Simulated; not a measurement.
**Nudged elastic band of CH8OSi (part 2 of 2)**

The same run, continued: CH8OSi; RKS LDA/6-31G*. It belongs to a series of runs on one base structure; here: band between the two ends.

Geometry of the input (Å):
```
Si 0.2300  -0.2773  0.2397
C  0.3253  -0.0092  2.0795
H  0.5941  -0.9410  2.6089
H  1.0700  0.7650  2.3376
H  -0.6796  0.3209  2.4044
H  1.5387  -0.7325  -0.3491
H  -0.1563  0.9813  -0.4939
H  -0.7891  -1.3295  -0.1215
O  -2.6188  0.6031  1.1554
H  -2.3746  1.2261  0.4406
H  -2.7042  -0.2551  0.6908
```

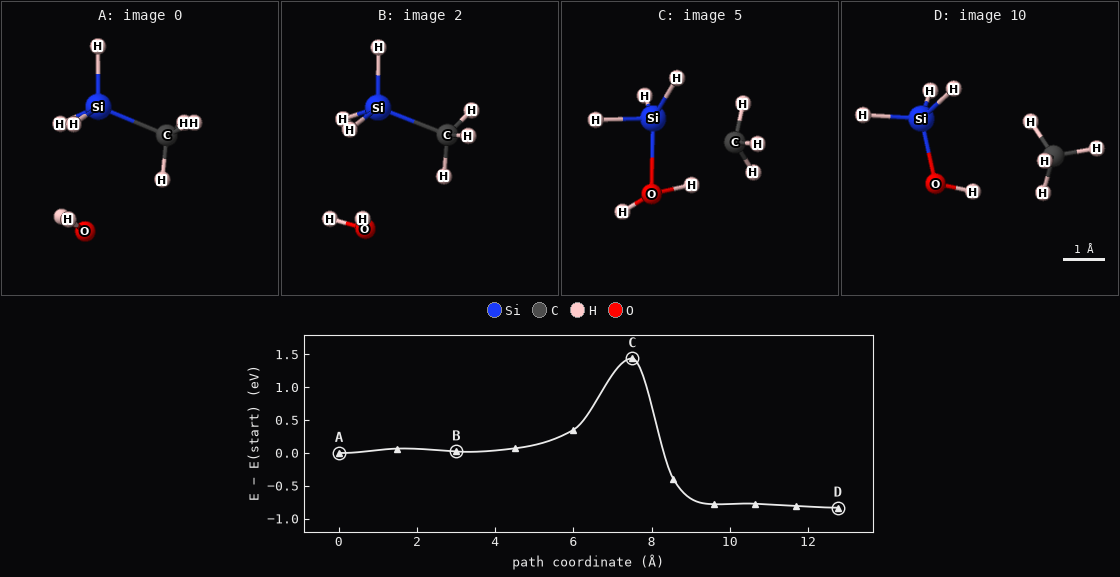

Figure 1. Images of the last band (counted from 0; ball-and-stick, seen at a tilt) above the energy along the path; the line is a cubic interpolation that uses the forces. The highest image is number 5, 1.439 eV above the start and 2.272 eV above the end (the climbing image); the end lies 0.833 eV below the start. The path is 12.76 Å long. The band converged in 36 iterations.

```
Total energy: -11031.25403128 eV, -405.3911083972 hartree
Atom 0 at    -0.239766     0.010128     0.030101 Å, force     0.003583    -0.010559    -0.007326 eV/Å
Atom 1 at    -0.047357    -0.103136     2.184872 Å, force    -0.010388    -0.004005     0.002338 eV/Å
Atom 2 at    -0.716863    -0.443403     3.009719 Å, force     0.001622    -0.001848    -0.003537 eV/Å
Atom 3 at     0.701366    -0.909689     2.103875 Å, force     0.003308     0.002143     0.000956 eV/Å
Atom 4 at     0.459909     0.810045     2.541284 Å, force     0.000888     0.001361     0.000339 eV/Å
Atom 5 at     1.170254     0.546907     0.023658 Å, force    -0.002355     0.001720     0.001794 eV/Å
Atom 6 at    -0.691124     0.469595    -1.355232 Å, force     0.000980    -0.001276    -0.000516 eV/Å
Atom 7 at    -0.292807    -1.485791    -0.114326 Å, force     0.001692    -0.000546    -0.000607 eV/Å
Atom 8 at    -1.841383     0.757087     0.686088 Å, force    -0.011130     0.023118     0.000244 eV/Å
Atom 9 at    -2.679964     0.424598     0.286094 Å, force     0.003748    -0.007316     0.001712 eV/Å
Atom 10 at    -1.386764     0.275658     1.596169 Å, force     0.008052    -0.002792     0.004604 eV/Å
Dipole moment:    -0.460099    -0.099617     0.237020 e Å
this run last wrote the band of iteration 36 to [file]
```

## The last band as extended XYZ (Å, eV, eV/Å)
```
11
Properties=species:S:1:pos:R:3:forces:R:3 image=0 energy=-11032.69319
Si    0.2300   -0.2773    0.2397   -0.0103  -0.0096  -0.0050
C     0.3253   -0.0092    2.0795   -0.0010  -0.0001   0.0255
H     0.5941   -0.9410    2.6089   -0.0039   0.0237  -0.0105
H     1.0700    0.7650    2.3376   -0.0217  -0.0181  -0.0046
H    -0.6796    0.3209    2.4044    0.0288  -0.0057  -0.0084
H     1.5387   -0.7325   -0.3491   -0.0013   0.0006   0.0012
H    -0.1563    0.9813   -0.4939   -0.0009   0.0022   0.0006
H    -0.7891   -1.3295   -0.1215    0.0096   0.0049   0.0010
O    -2.6188    0.6031    1.1554   -0.0046  -0.0080  -0.0006
H    -2.3746    1.2261    0.4406    0.0003  -0.0124  -0.0003
H    -2.7042   -0.2551    0.6908    0.0050   0.0225   0.0012
11
Properties=species:S:1:pos:R:3:forces:R:3 image=1 energy=-11032.62665
Si    0.1684   -0.1798    0.2403   -0.0019   0.0026  -0.0024
C     0.3370    0.0705    2.0877   -0.0002  -0.0025   0.0013
H    -0.1742   -0.7433    2.6292    0.0082  -0.0062   0.0016
H     1.3948    0.0929    2.4007    0.0002   0.0089  -0.0013
H    -0.1554    1.0093    2.3881   -0.0090  -0.0046   0.0011
H     1.5188   -0.5016   -0.3549    0.0009  -0.0041   0.0002
H    -0.2994    1.0405   -0.5087    0.0032  -0.0007   0.0006
H    -0.7039   -1.3432   -0.1549   -0.0032   0.0004  -0.0002
O    -2.4320    0.3587    1.1366    0.0015   0.0034   0.0009
H    -2.5133    1.0244    0.4236   -0.0003   0.0016  -0.0039
H    -2.7052   -0.4764    0.7047    0.0007   0.0011   0.0020
11
Properties=species:S:1:pos:R:3:forces:R:3 image=2 energy=-11032.67091
Si    0.2121   -0.1997    0.2187   -0.0008   0.0093   0.0015
C     0.3672    0.1519    2.0439    0.0004   0.0019  -0.0021
H    -0.6072   -0.0677    2.5133   -0.0138   0.0195  -0.0042
H     1.1565   -0.4631    2.5095   -0.0129  -0.0224   0.0036
H     0.6117    1.2139    2.2224    0.0275   0.0001  -0.0021
H     1.5623   -0.2663   -0.4466    0.0036   0.0084  -0.0005
H    -0.5476    0.8798   -0.5131   -0.0010   0.0007   0.0002
H    -0.4724   -1.5090   -0.0610    0.0047   0.0002  -0.0024
O    -2.6273    0.1181    1.2305   -0.0023   0.0046  -0.0094
H    -2.4065    0.9698    0.8000   -0.0104  -0.0229  -0.0060
H    -2.8134   -0.4757    0.4747    0.0052   0.0007   0.0213
11
Properties=species:S:1:pos:R:3:forces:R:3 image=3 energy=-11032.62342
Si    0.1917   -0.0944    0.1939    0.0083   0.0056   0.0062
C     0.3442    0.0842    2.0491    0.0171   0.0149   0.0090
H    -0.6455    0.0659    2.5326    0.0010   0.0337  -0.0056
H     0.9720   -0.7260    2.4603    0.0014   0.0010   0.0110
H     0.8196    1.0464    2.3083    0.0327   0.0054  -0.0138
H     1.5795   -0.2951   -0.3659    0.0025  -0.0279  -0.0144
H    -0.3746    1.0840   -0.5406    0.0150   0.0221   0.0258
H    -0.5784   -1.3318   -0.1918   -0.0236   0.0144   0.0034
O    -2.4750    0.4888    1.0497   -0.0162  -0.0357   0.0122
H    -2.8220    0.4625    0.1353    0.0083   0.0281  -0.0178
H    -2.5760   -0.4325    1.3614   -0.0467  -0.0616  -0.0160
11
Properties=species:S:1:pos:R:3:forces:R:3 image=4 energy=-11032.34087
Si    0.1300   -0.1088    0.1234    0.1131  -0.0467   0.0301
C     0.1482   -0.0467    2.0203    0.0557   0.0049  -0.0694
H    -0.7323   -0.4216    2.5824   -0.0057   0.0185  -0.1445
H     0.9653   -0.7441    2.2833    0.0756   0.0496   0.0594
H     0.4156    0.9430    2.4282   -0.0124   0.0425  -0.0441
H     1.5932    0.0222   -0.2025    0.1314  -0.1746  -0.0685
H    -0.5423    0.8200   -0.8361    0.0706   0.1233   0.1720
H    -0.3105   -1.5035   -0.2371   -0.0052  -0.0075  -0.0398
O    -2.3234    0.8361    0.8417   -0.1584   0.0460   0.0679
H    -2.9075    0.2142    0.3656   -0.0643  -0.0712   0.0321
H    -2.0008    0.3410    1.6231   -0.2004   0.0152   0.0048
11
Properties=species:S:1:pos:R:3:forces:R:3 image=5 energy=-11031.25400
Si   -0.2398    0.0101    0.0301    0.0036  -0.0106  -0.0073
C    -0.0474   -0.1031    2.1849   -0.0104  -0.0040   0.0023
H    -0.7169   -0.4434    3.0097    0.0016  -0.0018  -0.0035
H     0.7014   -0.9097    2.1039    0.0033   0.0021   0.0010
H     0.4599    0.8100    2.5413    0.0009   0.0014   0.0003
H     1.1703    0.5469    0.0237   -0.0024   0.0017   0.0018
H    -0.6911    0.4696   -1.3552    0.0010  -0.0013  -0.0005
H    -0.2928   -1.4858   -0.1143    0.0017  -0.0005  -0.0006
O    -1.8414    0.7571    0.6861   -0.0111   0.0231   0.0002
H    -2.6800    0.4246    0.2861    0.0037  -0.0073   0.0017
H    -1.3868    0.2757    1.5962    0.0081  -0.0028   0.0046
11
Properties=species:S:1:pos:R:3:forces:R:3 image=6 energy=-11033.08534
Si   -0.4158    0.0751   -0.3019   -0.2440   0.0837  -0.3615
C    -0.1279   -0.1109    2.4968   -0.0925  -0.0281   0.3525
H    -0.5796   -0.5039    3.4146    0.1845  -0.0653   0.4401
H     0.5790   -0.8559    2.0950   -0.1406   0.0036  -0.0389
H     0.4065    0.8329    2.6880    0.0078  -0.0168   0.1466
H     0.8814    0.7001    0.1295   -0.3192   0.1093   0.0837
H    -0.5783    0.3782   -1.7477    0.0920  -0.0866  -0.4283
H    -0.2938   -1.4170   -0.1290   -0.0821   0.0693  -0.0291
O    -1.7909    0.7617    0.3992    0.1099   0.0473  -0.3151
H    -2.6384    0.3798    0.0985    0.0360   0.0364  -0.1553
H    -1.0067    0.1120    1.8493    0.4482  -0.1528   0.3051
11
Properties=species:S:1:pos:R:3:forces:R:3 image=7 energy=-11033.47343
Si   -0.4551    0.0911   -0.6049   -0.0278   0.0214   0.0061
C    -0.1160   -0.0928    2.8219    0.0198   0.0026  -0.0017
H    -0.5146   -0.5149    3.7586   -0.0051   0.0007   0.0009
H     0.4524   -0.8715    2.2853   -0.0059   0.0010   0.0013
H     0.5551    0.7504    3.0530   -0.0028  -0.0046   0.0027
H     0.6793    0.8867   -0.0452    0.0036   0.0062   0.0004
H    -0.4875    0.2495   -2.1031    0.0072  -0.0038  -0.0013
H    -0.2362   -1.3711   -0.3143   -0.0046   0.0019   0.0024
O    -1.8322    0.7017    0.1059    0.0062  -0.0460  -0.0329
H    -2.6641    0.2586   -0.1504    0.0139   0.0224   0.0189
H    -0.9456    0.2643    2.1855   -0.0045  -0.0017   0.0031
11
Properties=species:S:1:pos:R:3:forces:R:3 image=8 energy=-11033.46622
Si   -0.4323    0.0377   -0.6857   -0.0001   0.0023  -0.0013
C    -0.2052   -0.0085    2.7755   -0.0004   0.0022  -0.0012
H    -0.7362   -0.3586    3.6751   -0.0113   0.0058  -0.0068
H     0.2429   -0.8686    2.2505   -0.0075   0.0008  -0.0045
H     0.5911    0.6962    3.0628    0.0018  -0.0057   0.0027
H     0.6969    0.7666   -0.0085   -0.0010  -0.0039  -0.0003
H    -0.3612    0.3044   -2.1569    0.0016   0.0066  -0.0026
H    -0.2377   -1.4353   -0.4303    0.0011  -0.0005  -0.0070
O    -1.9339    0.5614   -0.2002   -0.0016  -0.0123  -0.0093
H    -2.2835    0.1402    0.6074    0.0152  -0.0049   0.0313
H    -0.9054    0.5167    2.1027    0.0021   0.0097  -0.0013
11
Properties=species:S:1:pos:R:3:forces:R:3 image=9 energy=-11033.49909
Si   -0.3976   -0.0627   -0.7218    0.0067  -0.0017  -0.0050
C    -0.3097    0.0885    2.7510   -0.0035   0.0007   0.0034
H    -1.1505   -0.2695    3.3678   -0.0110   0.0015  -0.0133
H     0.0736   -0.7358    2.1245   -0.0034   0.0039  -0.0056
H     0.4997    0.4380    3.4115   -0.0009  -0.0093   0.0111
H     0.7478    0.7512   -0.1765   -0.0006   0.0011  -0.0072
H    -0.5129    0.1842   -2.1928   -0.0075  -0.0015  -0.0013
H    -0.0600   -1.5129   -0.4808    0.0062  -0.0015  -0.0030
O    -1.8671    0.3665   -0.0812   -0.0036  -0.0068   0.0155
H    -1.9617    0.1689    0.8722    0.0093  -0.0007   0.0052
H    -0.6262    0.9355    2.1184    0.0083   0.0144   0.0002
11
Properties=species:S:1:pos:R:3:forces:R:3 image=10 energy=-11033.52620
Si   -0.4002   -0.0960   -0.7455    0.0009   0.0032   0.0060
C    -0.3506    0.0985    2.7431    0.0024   0.0000  -0.0005
H    -1.3755   -0.2827    2.9002    0.0004  -0.0004  -0.0006
H     0.2132   -0.5970    2.0977   -0.0012   0.0012   0.0010
H     0.1463    0.1618    3.7245   -0.0009  -0.0011   0.0003
H     0.7116    0.8857   -0.4705    0.0004  -0.0009  -0.0015
H    -0.7173   -0.0771   -2.2075   -0.0024  -0.0015  -0.0024
H     0.1221   -1.4623   -0.3742   -0.0003   0.0003   0.0000
O    -1.8133    0.2933    0.0270   -0.0002  -0.0017  -0.0044
H    -1.7382    0.3208    1.0031    0.0018   0.0012   0.0003
H    -0.3627    1.1069    2.2944   -0.0009  -0.0004   0.0018
```

## Results in brief

| quantity | value |
| --- | --- |
| outcome | converged |
| highest image above the start | 1.439 eV |
| highest image above the end | 2.272 eV |
| hardware | 1 thread of Intel Xeon @ 2.60GHz (Ice Lake), 24 GiB of memory available, shared host |
| wall time | 5.6 min |
| peak memory | 0.14 GiB |

## Remarks

Whether the highest image is a saddle point, and of what order, was not checked.
